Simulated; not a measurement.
# RbIrAu: from a guess to a relaxed structure, part 2 of 2

Where does this trial cell of RbIrAu go when cell and atoms are let free?

DFT PBE, scalar-relativistic, plane waves, PAW. The steps go on from the part before.

### 5 Spin check on a coarse mesh

Input file input.yaml:

```yaml
crystal:
  lattice:
    - [2.8526204419, 1.777e-07, 0.0]
    - [-1.4263103748, 2.4704416812, 0.0]
    - [0.0, 0.0, 33.7661122919]
  atoms:
    - { symbol: Rb, position: [1.0, 1.0, 0.2630191907] }
    - { symbol: Ir, position: [0.3333333333, 0.6666666667, 0.1820389961], spin: 1.0 }
    - { symbol: Au, position: [0.6666666667, 0.3333333333, 0.355448541] }
  periodic: [true, true, false]
basis:
  ecutwfc: 420
kpoints:
  mp_grid: { grid: [6, 6, 1] }
hamiltonian:
  xc: pbe
scf:
  occupations: { method: gaussian, width: 0.1 }
  lower_state_search: "off"
output:
  forces: true
  stress: true
  eigenvalues: true
  populations: true
magnetization:
  spin_polarized: true
```

The run is started by

```sh
$ dft run input.yaml --threads 1 --pin off --max-ram 2560MiB --backend cpu --events-out ev --progress --plain --runs-dir out
```

Standard output, cut to the lines that bear on the results:

```text
[...]
SCF converged after 31 iterations
Magnetization: 0.0000 μB (22.5000 up, 22.5000 down)
Absolute magnetization: 0.0000 μB (∫|ρ↑−ρ↓|, with the PAW one-centre terms)
Spin contamination: 0.0000 ħ² per cell (⟨S²⟩ above its minimum at these occupations)
Per-site moments (μB) at R_I (Å): [(2.136747984409793e-6, 1.1767059322860884), (8.73808097326321e-6, 1.1767059322860884), (1.8686775499841424e-5, 1.1767059322860884)]
[...]
        0.108231       0.000000       0.000000
       -0.000000       0.108231       0.000000
        0.000000       0.000000       0.000000
  P = ½ c Tr σ = 0.1082 N/m
--- Band table (eV; the first three rows and the last of 14) ---
[...]
  ° read free of the cell's end (the report's vacuum.weakly_bound_levels)
--- Löwdin populations: 3 sites ---
  site symbol       q [e]    m [muB]
     0     Rb      8.3095     0.0000
     1     Ir     17.1375     0.0000
     2     Au     18.9629     0.0000
  spilling = 0.013114 (of n_electrons = 45.000000)
```

Run time: 59 s. Hardware: 1 thread of Arm Neoverse N1, shared host; peak memory 0.46 GiB.

By site:

| atom | Löwdin electrons |
| --- | --- |
| Rb1 | 8.31 |
| Ir2 | 17.14 |
| Au3 | 18.96 |

The Löwdin counts miss 0.59 of the 45 electrons, which the atomic orbitals do not span, so they are no charges.

The same cell is solved with trial moments on Ir. The largest site moment that stays is 0.00 μB and the cell's total 0.00 μB. The workflow keeps spin only above 0.25 μB on a site, so the next run goes without spin.

### 6 Relaxation on the finer mesh

The end of the coarse run is the new start.

Input file input.yaml:

```yaml
crystal:
  lattice:
    - [2.8526204419, 1.777e-07, 0.0]
    - [-1.4263103748, 2.4704416812, 0.0]
    - [0.0, 0.0, 33.7661122919]
  atoms:
    - { symbol: Rb, position: [1.0, 1.0, 0.2630191907] }
    - { symbol: Ir, position: [0.3333333333, 0.6666666667, 0.1820389961] }
    - { symbol: Au, position: [0.6666666667, 0.3333333333, 0.355448541] }
  periodic: [true, true, false]
basis:
  ecutwfc: 420
kpoints:
  mp_grid: { grid: [18, 18, 1] }
hamiltonian:
  xc: pbe
scf:
  occupations: { method: gaussian, width: 0.1 }
output:
  forces: true
  stress: true
  eigenvalues: true
  write_density: true
  write_potential: true
  elf: true
  volumetric_format: npy
relax:
  adjacent_minimum: "off"
  f_tol: 0.01
  max_steps: 80
  cell: { stress_2d_tol: 0.02 }
```

The run is started by

```sh
$ dft run input.yaml --threads 1 --pin off --max-ram 2560MiB --backend cpu --events-out ev --progress --plain --runs-dir out
```

Standard output:

```text
Warning: crystal.periodic: the lattice vector that does not repeat stood 0.000° off the slab's normal, 33.766 Å along it as the deck builds it. The run solves the slab on a vector along the normal, 35.511 Å long, with every atom where it was (on the deck's vector they left 27.91 Å outside them, and the widest stretch free of ions among them is 3.12 Å). A fractional position that the run reports is one of the run's cell, which starts as this one, and not of the deck's: it goes into a deck with that cell's vectors. The slab on that cell runs as it stands in a deck that lists each atom with its symbol and moment, types crystal.periodic and leaves out crystal.checkpoint, crystal.saddle_side, crystal.structure_sha256, crystal.space_group, crystal.setting, crystal.reduce_to_primitive, crystal.supercell, crystal.defects and each atom's wyckoff. Where those keys changed the vectors of the plane, lay the indices of each lattice_plane and lattice_line anew on these rows. Along the normal they count this vector already. An outside_sphere can name other atoms there (type this run's as sites). In the order of the run's atom list the slab is: crystal.lattice: [[2.8526204419, 1.777e-7, 0.0], [-1.4263103748, 2.4704416812, 0.0], [0.0, -0.0, 35.51073233116135]]; position: [0.9999999999999998, 1.0, 0.2500972225883242]; position: [0.3333333332999999, 0.6666666666999999, 0.17309553423158933]; position: [0.6666666666999999, 0.3333333333, 0.33798557679605873];
Warning: RAYON_NUM_THREADS=1 ignored (pool sized by the plan → 1); use --threads N
crystal.periodic: the lattice vector that does not repeat stood 0.000° off the slab's normal, 33.766 Å along it as the deck builds it. The run solves the slab on a vector along the normal, 35.511 Å long, with every atom where it was (on the deck's vector they left 27.91 Å outside them, and the widest stretch free of ions among them is 3.12 Å). A fractional position that the run reports is one of the run's cell, which starts as this one, and not of the deck's: it goes into a deck with that cell's vectors. The slab on that cell runs as it stands in a deck that lists each atom with its symbol and moment, types crystal.periodic and leaves out crystal.checkpoint, crystal.saddle_side, crystal.structure_sha256, crystal.space_group, crystal.setting, crystal.reduce_to_primitive, crystal.supercell, crystal.defects and each atom's wyckoff. Where those keys changed the vectors of the plane, lay the indices of each lattice_plane and lattice_line anew on these rows. Along the normal they count this vector already. An outside_sphere can name other atoms there (type this run's as sites). In the order of the run's atom list the slab is: crystal.lattice: [[2.8526204419, 1.777e-7, 0.0], [-1.4263103748, 2.4704416812, 0.0], [0.0, -0.0, 35.51073233116135]]; position: [0.9999999999999998, 1.0, 0.2500972225883242]; position: [0.3333333332999999, 0.6666666666999999, 0.17309553423158933]; position: [0.6666666666999999, 0.3333333333, 0.33798557679605873];
[... 10 set-up lines as earlier in the session ...]
Crystal: 3 atoms, lattice volume = 250.252 Å³
Basis set: ecut = 420 eV, 4895 PW (Γ), exchange–correlation on 40×40×480 points (8 copies of the dense FFT grid, shifted against one another)
Bands: 27, of which v1, the nominal top of the filled ones, is band 23 counted from 1 (22 counted from 0)
[... 1 set-up line as earlier in the session ...]
Space group: P3m1 (ITA 156), of the structure as read, at distance tolerance 6.3e-5 Å
k-points: 37 of 324 (time reversal used)
[... 10 set-up lines as earlier in the session ...]
SCF iter   1: F=—  HF=-28348.884220 eV  |F-HF|=—  |Δ(HF+E_count)|=         —  Δρ=5.56e-3  dr2=4.46e-1  ethr=1.77e-3  ⟨swp⟩=18.2  Hψ=9386  notcnv=0
preconditioner: auto → LDOS  [metal: Δε(μ)=0.009 eV  Ē_g=7.803 eV  σ=0.100 eV  W_gap=0.05  n_scr=22 (ndim 8)  ℏωp=12.2 eV  f_vac=0.719  D(μ)=2.94/eV (n_scr^D=16)  β→1.0]
SCF iter   2: F=—  HF=-28348.883086 eV  |F-HF|=—  |Δ(HF+E_count)|=   1.13e-3  Δρ=3.68e-3  dr2=2.18e-1  ethr=9.92e-4  ⟨swp⟩=3.1  Hψ=1981  notcnv=0  defer=13
SCF iter   3: F=—  HF=-28348.868984 eV  |F-HF|=—  |Δ(HF+E_count)|=   1.41e-2  Δρ=1.22e-3  dr2=2.47e-2  ethr=4.85e-4  ⟨swp⟩=3.1  Hψ=1758  notcnv=0  defer=13
SCF iter   4: F=—  HF=-28348.867170 eV  |F-HF|=—  |Δ(HF+E_count)|=   1.81e-3  Δρ=3.17e-4  dr2=1.15e-3  ethr=5.49e-5  ⟨swp⟩=3.0  Hψ=1641  notcnv=0  defer=13
SCF iter   5: F=—  HF=-28348.867108 eV  |F-HF|=—  |Δ(HF+E_count)|=   6.21e-5  Δρ=1.30e-4  dr2=2.32e-4  ethr=2.57e-6  ⟨swp⟩=3.2  Hψ=2104  notcnv=0  defer=13
SCF iter   6: F=—  HF=-28348.867130 eV  |F-HF|=—  |Δ(HF+E_count)|=   2.16e-5  Δρ=4.76e-5  dr2=1.99e-5  ethr=5.15e-7  ⟨swp⟩=2.9  Hψ=1702  notcnv=0  defer=13
SCF iter   7: F=—  HF=-28348.867248 eV  |F-HF|=—  |Δ(HF+E_count)|=   1.18e-4  Δρ=1.42e-5  dr2=3.49e-7  ethr=4.41e-8  ⟨swp⟩=3.4  Hψ=1941  notcnv=0  defer=13
iter 8 did not close the SCF: its close was put off until two iterations running show no level that it waits for move by more than its bar (scf_convergence_deferred on its scf_iter line)
SCF iter   8: F=-28348.867248 eV  HF=-28348.867248 eV  |F-HF|=1.34e-7  |Δ(HF+E_count)|=   8.17e-7  Δρ=4.02e-6  dr2=5.41e-8  ethr=2.22e-10  ⟨swp⟩=27.1  Hψ=13999  notcnv=0
iter 9 did not close the SCF: its close was put off until two iterations running show no level that it waits for move by more than its bar (scf_convergence_deferred on its scf_iter line)
SCF iter   9: F=-28348.867248 eV  HF=-28348.867248 eV  |F-HF|=8.48e-10  |Δ(HF+E_count)|=   1.60e-7  Δρ=1.30e-6  dr2=1.02e-8  ethr=1.20e-10  ⟨swp⟩=13.2  Hψ=9699  notcnv=0
SCF iter  10: F=-28348.867248 eV  HF=-28348.867248 eV  |F-HF|=2.60e-9  |Δ(HF+E_count)|=   5.21e-9  Δρ=3.88e-7  dr2=1.47e-9  ethr=2.26e-11  ⟨swp⟩=12.5  Hψ=9293  notcnv=0
SCF 1 converged in 10 iterations: F = -28348.867248 eV  dr2 = 1.47e-9
relax step   1: F+E_penalty+E_count = -28348.86724850 eV  Δ(F+E_penalty+E_count) = +0.000e0 eV  max|allowed force component| = 3.044e-1 eV/Å  Δτ_max = 0.0000 Å  P = +1.566 N/m  Ω = 250.252 Å³  fix = [c, alpha, beta]  reactions: c +0.000 N/m  (10 SCF iters, dr2 threshold 1.00e-7 eV, accepted)
[... 16 lines left out ...]
relax step   2: F+E_penalty+E_count = -28348.77253304 eV  Δ(F+E_penalty+E_count) = +9.472e-2 eV  max|allowed force component| = 1.051e0 eV/Å  Δτ_max = 0.1948 Å  P = +0.033 N/m  Ω = 253.352 Å³  energy of the carried Pulay correction = -1.718e-4 eV  fix = [c, alpha, beta]  (9 SCF iters, dr2 threshold 3.00e-7 eV, rejected (line search))
[... 19 lines left out ...]
relax step   3: F+E_penalty+E_count = -28348.88322440 eV  Δ(F+E_penalty+E_count) = -1.598e-2 eV  max|allowed force component| = 6.908e-2 eV/Å  Δτ_max = 0.0433 Å  P = -0.196 N/m  Ω = 253.643 Å³  energy of the carried Pulay correction = -1.878e-4 eV  fix = [c, alpha, beta]  reactions: c -0.000 N/m  (14 SCF iters, accepted)
[... 10 lines left out ...]
relax step   4: F+E_penalty+E_count = -28348.88434790 eV  Δ(F+E_penalty+E_count) = -1.124e-3 eV  max|allowed force component| = 4.037e-2 eV/Å  Δτ_max = 0.0376 Å  P = +0.079 N/m  Ω = 253.268 Å³  energy of the carried Pulay correction = -1.672e-4 eV  fix = [c, alpha, beta]  reactions: c +0.000 N/m  (6 SCF iters, dr2 threshold 2.98e-7 eV, accepted)
[... 10 lines left out ...]
relax step   5: F+E_penalty+E_count = -28348.88468881 eV  Δ(F+E_penalty+E_count) = -3.409e-4 eV  max|allowed force component| = 3.271e-3 eV/Å  Δτ_max = 0.0115 Å  P = +0.009 N/m  Ω = 253.320 Å³  energy of the carried Pulay correction = -1.700e-4 eV  fix = [c, alpha, beta]  reactions: c +0.000 N/m  (6 SCF iters, dr2 threshold 1.02e-7 eV, accepted)
[... 14 lines left out ...]
relax step   6: F+E_penalty+E_count = -28348.88485212 eV  Δ(F+E_penalty+E_count) = -1.633e-4 eV  max|allowed force component| = 3.243e-3 eV/Å  Δτ_max = 0.0000 Å  P = +0.006 N/m  Ω = 253.320 Å³  fix = [c, alpha, beta]  reactions: c +0.000 N/m  stress off target by 6.15e-3 N/m on what of the cell is left free  SCF on the basis re-selected at this cell (its energy is not comparable with the rows above)  (9 SCF iters)
basis re-selected at this cell: Δ(F+E_penalty+E_count) = -1.633e-4 eV, ΔP = -0.003 N/m vs the last step (what re-selecting the basis moved, of the pressure what is left beyond the Pulay correction that the steps carried, after the strain that the cell walked since its last selection, with what the two solves' SCF thresholds leave and, on support functions, any second-order correction that the steps lacked; it is no measure of the basis error at this ecutwfc). This SCF's stress stands 6.15e-3 N/m from its target on what of the cell is left free (relax.cell.stress_2d_tol is 2.00e-2 N/m) and its largest allowed force component is 3.24e-3 eV/Å (relax.f_tol is 1.00e-2 eV/Å): within both
WARN: The output density's exchange-correlation potential varies sharply where the density is thin. Do not read a vacuum level from v_tot or v_xc, or from such a field of the output density. On a cell that repeats whose density bears no net charge and no dipole along the vacuum's axis use v_es (v_loc + v_h of the components); under efield.dipole_correction with no amplitude use v_es + v_field, which holds any external_charges[].barrier, or the levels of the report's work_function block, which leave it out; under a non-zero efield.amplitude the vacuum is tilted and has no level; on a cell that repeats and bears such a dipole with no correction it is tilted too, and efield.dipole_correction with no amplitude gives each side of its ramp a level where efield: is served; in a cell that repeats whose density bears a net charge (total_charge, or a fill off its count) it is curved and has none; of a slab under crystal.periodic whose density bears no net charge use v_es, which has a level on each side, short of where the two are joined; of another it falls or rises all the way out and has none; of a slab beside external_charges read slab_vacuum_level instead, which it has where they leave it neutral. The grid or the basis barely resolves most such structure, and the values can differ between equally converged runs; as a rule a tighter scf.convergence.dr2_threshold does not remove it. Where the density itself ripples (under the LDA too) a higher basis.ecutwfc lessens it. The files hold the spikes' plane waves up to the density's cutoff. Files: v_tot_of_output_density and the like, and their columns of v_z.tsv (output.write_potential); v_xc_of_output_density and the like, and their columns of v_comp_z.tsv (output.write_potential_components). Measured: with its Gaussian average of σ = 0.25 Å subtracted twice, the exchange-correlation potential is over 0.1 eV at 1 of the grid points where the equally averaged density (valence and model cores) is under 1e-3 e/Å³, and 0.117 eV at the most among them, at an averaged density of 6.4e-10 e/Å³. See output.write_potential in the manual, Limitations
SCF converged after 9 iterations
Free energy (F): -28348.884852 eV
Harris-Foulkes:  -28348.884852 eV  (|F-HF|=3.93e-10)
Internal energy: -28348.873585 eV  (E = F + TS)
E sigma→0 (E₀):  -28348.879218 eV
Entropy (-TS):   -0.011267 eV (-3.756 meV/atom)
Fermi energy:    -5.203856 eV
--- Per-component energies (eV) ---
  E_band       = -1454.543631
  E_kinetic    = 1420.324455
  E_local      = -155319.101389  (includes V_loc(G=0)·N_el)
  E_nonlocal   = 321.542662
  E_hartree    = 76732.012766
  E_xc         = -625.417332
  E_vxc        = -710.565009  (∫ρ·V_xc dr)
  E_paw        = -21548.089547  (= ΣΔE_a)
  E_vpaw       = -630.771458  (= ΣTr[D̂ρ^β])
  E_aug_tail   = 0.001519  (compensation charges beyond the density's cutoff)
  E_ewald      = 70669.853281
  E_smearing   = -0.011267  (= −TS)
  E_closure    = 0.000000  (closes the sum)
  Σ components = -28348.884852   (vs F -28348.884852, Δ=0.00e0)
--- Forces (eV/Å), atoms counted from 1 ---
  atom   1  Rb     0.00000000     0.00000000    -0.00250925
  atom   2  Ir    -0.00000000     0.00000000     0.00324275
  atom   3  Au    -0.00000000    -0.00000000    -0.00073334
  max |Σ_I F_I| component: 1.59e-7 eV/Å
--- 2D stress c σ (N/m, compression-positive) ---
        0.006154      -0.000000      -0.000000
        0.000000       0.006154       0.000000
       -0.000000       0.000000       0.000000
  P = ½ c Tr σ = 0.0062 N/m
--- Band table (eV; the first three rows and the last of 37) ---
  k-point 0: bands = ["-110.3136", "-96.5424", "-61.7304", "-61.6777", "-61.6777", "-53.3425", "-53.3425", "-53.1322", "-35.4197", "-19.2276", "-16.1415", "-16.1415", "-12.5148", "-11.3667", "-9.2485", "-9.2050", "-9.2050", "-7.6600", "-7.6600", "-7.0313", "-6.9512", "-6.9512", "-5.1060", "-4.7336", "-4.7336", "-3.5028", "-2.8189"]
[... 3 lines left out ...]
--- Relaxed structure (5 steps of the walk, 4 accepted, 1 SCFs on fresh bases) ---
  F+E_penalty+E_count = -28348.88485212 eV   max|allowed force component| = 3.243e-3 eV/Å   (the final SCF, on the basis selected at the relaxed cell)
  cell:  # Å, volume = 253.3197 Å³
    - [2.870049307504183, 1.7876089506997412e-7, 5.5100068989795255e-83]
    - [-1.4350248085635677, 2.4855355210321113, -1.1082280385888112e-82]
    - [6.859110960771201e-82, -1.1969830471911508e-81, 35.51073233116135]
  atoms:
    - { symbol: Rb, position: [1.0, 1.0, 0.2516530626946218] }
    - { symbol: Ir, position: [0.3333333333333333, 0.6666666666666667, 0.1733238830687667] }
    - { symbol: Au, position: [0.6666666666666665, 0.3333333333333333, 0.33620138785258374] }
```

Wall time 6.9 min (1 thread of Arm Neoverse N1, shared host); peak memory 0.6 GiB.

Relaxation path:

| step | energy from step 1 (eV/cell) | largest force component (eV/Å) | area (Å²) |
| --- | --- | --- | --- |
| 1 | 0.0000 | 0.3044 | 7.047 |
| 2 | 0.0947 | 1.0515 | 7.135 |
| 3 | -0.0160 | 0.0691 | 7.143 |
| 4 | -0.0171 | 0.0404 | 7.132 |
| 5 | -0.0174 | 0.0033 | 7.134 |
| 6 | -0.0176 | 0.0032 | 7.134 |

Step 1 is the start. The plane-wave basis is chosen anew at step 6, where the geometry repeats and the energy can jump. Not accepted: step 2. The program itself set the box along c to 35.5 Å, to cut off the images.

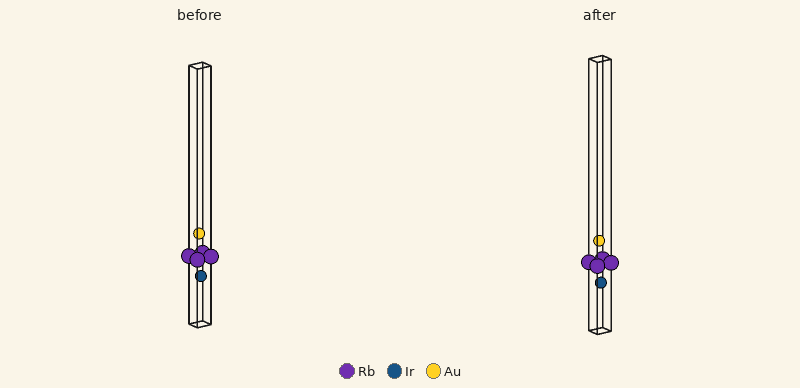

The sheet before (left) and after (right) the relaxation, at one scale.

|  | before | after |
| --- | --- | --- |
| a (Å) | 2.853 | 2.870 |
| b (Å) | 2.853 | 2.870 |
| γ (°) | 120.0 | 120.0 |
| area (Å²/atom) | 2.35 | 2.38 |
| thickness between outermost nuclei (Å) | 5.86 | 5.78 |
| shortest distance (Å) | 2.853 | 2.870 |
| layer group | p3m1 (No. 69) | p3m1 (No. 69) |

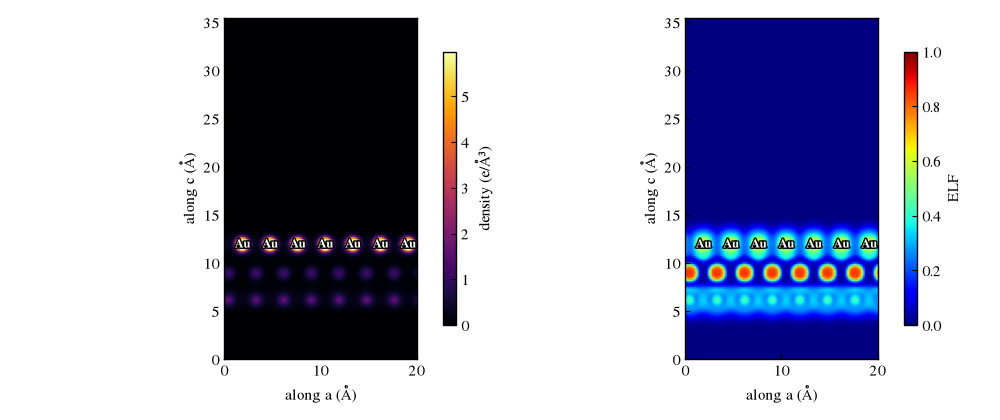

Density (left) and ELF (right) in a lattice plane of the grid's cell (edges 2.87 and 35.51 Å, at 0.333 of the third edge), which holds Au. Only atoms in the plane are labelled; the density scale stops at 5.98 e/Å³. Both are smooth fields of the valence electrons: close to the nuclei they are not physical.

Outside the cores ELF peaks at 0.58 beside Ir, off the lines to its neighbours, 1.4 Å from Ir.

### 7 Relaxation repeated from the relaxed cell

Input file input.yaml:

```yaml
crystal:
  lattice:
    - [2.8700493075, 1.788e-07, 0.0]
    - [-1.4350248086, 2.485535521, 0.0]
    - [0.0, 0.0, 35.5107323312]
  atoms:
    - { symbol: Rb, position: [1.0, 1.0, 0.2516530627] }
    - { symbol: Ir, position: [0.3333333333, 0.6666666667, 0.1733238831] }
    - { symbol: Au, position: [0.6666666667, 0.3333333333, 0.3362013879] }
  periodic: [true, true, false]
basis:
  ecutwfc: 420
kpoints:
  mp_grid: { grid: [18, 18, 1] }
hamiltonian:
  xc: pbe
scf:
  occupations: { method: gaussian, width: 0.1 }
output:
  forces: true
  stress: true
  eigenvalues: true
  write_density: true
  write_potential: true
  elf: true
  volumetric_format: npy
relax:
  adjacent_minimum: "off"
  f_tol: 0.01
  max_steps: 80
  cell: { stress_2d_tol: 0.02 }
```

The run is started by

```sh
$ dft run input.yaml --threads 1 --pin off --max-ram 2560MiB --backend cpu --events-out ev --progress --plain --runs-dir out
```

Standard output, cut to the lines that bear on the results:

```text
Warning: RAYON_NUM_THREADS=1 ignored (pool sized by the plan → 1); use --threads N
[...]
[... 5 set-up lines as earlier in the session ...]
[...]
Crystal: 3 atoms, lattice volume = 253.320 Å³
Basis set: ecut = 420 eV, 4955 PW (Γ), exchange–correlation on 40×40×480 points (8 copies of the dense FFT grid, shifted against one another)
[...]
WARN: The output density's exchange-correlation potential varies sharply where the density is thin. Do not read a vacuum level from v_tot or v_xc, or from such a field of the output density. On a cell that repeats whose density bears no net charge and no dipole along the vacuum's axis use [...]
  P = ½ c Tr σ = 0.0062 N/m
--- Band table (eV; the first three rows and the last of 37) ---
[...]
--- Relaxed structure (1 steps of the walk, 1 accepted, 1 SCFs on fresh bases) ---
  F+E_penalty+E_count = -28348.88485212 eV   max|allowed force component| = 3.243e-3 eV/Å   (the final SCF, on the basis selected at the relaxed cell)
  cell:  # Å, volume = 253.3197 Å³
    - [2.8700493074948406, 1.7880268915314292e-7, 0.0]
    - [-1.4350248085950914, 2.4855355210031234, 0.0]
    - [0.0, 0.0, 35.5107323312]
  atoms:
    - { symbol: Rb, position: [1.0, 1.0, 0.2516530627] }
    - { symbol: Ir, position: [0.33333333333333337, 0.6666666666666666, 0.17332388310000002] }
    - { symbol: Au, position: [0.6666666666666667, 0.3333333333333333, 0.3362013879] }
```

It took 2.6 min on 1 thread of Arm Neoverse N1, shared host; peak memory 0.56 GiB.

The steps of the relaxation:

| step | energy from step 1 (eV/cell) | largest force component (eV/Å) | area (Å²) |
| --- | --- | --- | --- |
| 1 | 0.0000 | 0.0032 | 7.134 |
| 2 | 0.0000 | 0.0032 | 7.134 |

Step 1 is the start. The plane-wave basis is chosen anew at step 2, where the geometry repeats and the energy can jump.

|  | before | after |
| --- | --- | --- |
| a (Å) | 2.870 | 2.870 |
| b (Å) | 2.870 | 2.870 |
| γ (°) | 120.0 | 120.0 |
| area (Å²/atom) | 2.38 | 2.38 |
| thickness between outermost nuclei (Å) | 5.78 | 5.78 |
| shortest distance (Å) | 2.870 | 2.870 |
| layer group | p3m1 (No. 69) | p3m1 (No. 69) |

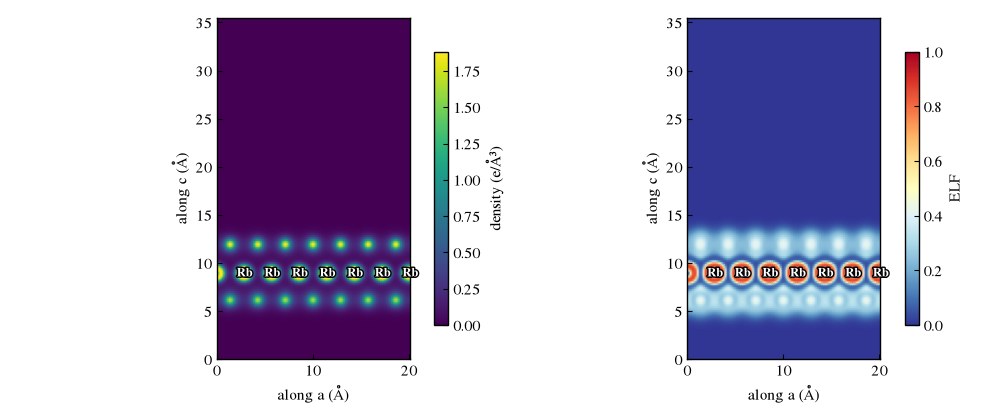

Density (left) and ELF (right) in a lattice plane of the grid's cell (edges 2.87 and 35.51 Å, at 0.000 of the third edge), which holds Rb. Only atoms in the plane are labelled; the density scale stops at 1.88 e/Å³. Both are smooth fields of the valence electrons: close to the nuclei they are not physical.

Outside the cores ELF peaks at 0.58 beside Ir, off the lines to its neighbours, 1.4 Å from Ir.

### 8 Outcome

The summary covers parts 1 to 2. Changes of volume or cell count from the first structure of part 1.

| quantity | value |
| --- | --- |
| symmetry at the end (tolerance 0.05 Å) | layer group p3m1 (No. 69) |
| relaxed cell | a = 2.870 Å, b = 2.870 Å, γ = 120.0° |
| area | 2.38 Å²/atom |
| thickness between outermost nuclei | 5.78 Å |
| energy over the elements | +1.04 eV/atom |
| gap on the mesh | none (metal) |

In words: The layer group p3m1 (No. 69) is kept, and the area per atom shrinks by 65.2 % from the first guess. The formation energy is positive, so the separate elements lie lower. No finished test with a distortion of lower symmetry is shown, so the end may be a saddle point. The runs treat Au, Ir without spin-orbit coupling. Other magnetic orders were not searched. The last relaxation has no spin, and with this many d or unpaired electrons a magnetic state may lie lower.
